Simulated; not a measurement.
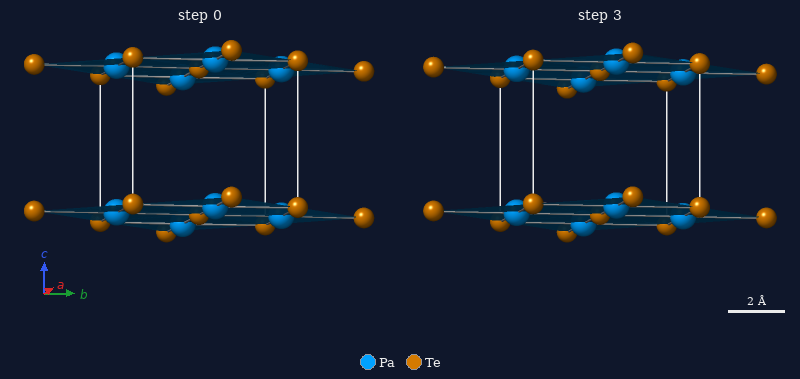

The structure of crystalline PaTe (built on the PbO type) (coarse preliminary run) before (left) and after (right) a relaxation, at one scale.

The picture is a polyhedral view of the cell of the calculation, seen from a free direction.

Case: volume 48.573 Å^3/atom.

All numbers below come from DFT PBEsol, scalar-relativistic, plane waves, PAW. Settings: plane-wave cutoff 420 eV; k-point mesh 4 × 4 × 4; occupations gaussian; smearing width 0.05 eV; collinear spin; cell relaxed at fixed volume; force threshold 0.01 eV/Å; at most 40 steps.

Q: What changed between the two?

A: Over 2 accepted moves (3 points after the start) the energy falls by 3.2 meV per atom. Largest force component: 0.013 eV/Å at the start, 0.00018 eV/Å at the end. Pressure: −2.38 GPa at the start and −3.41 GPa at the end. The SCF was repeated once at an unchanged geometry on a basis and grid sized afresh for the cell, which shifted the energy by less than 0.05 meV per atom at most. The largest moves relative to the cell, 0.018 Å, are those of Pa atoms. Te stays in place. The drawn cell changes at constant volume: a = b 6.050 → 6.109 Å (+1.0 %), c 5.309 → 5.207 Å (−1.9 %). Near-neighbour distances that change, for instance: Pa–Te 3.025 → 3.054 Å. The space group (tolerance 0.01 Å) goes from P4/nmm (No. 129) to P4/mmm (No. 123). Cost: 28 s on 4 threads of Arm Neoverse V1, with other jobs on the host, peak memory 0.76 GiB.
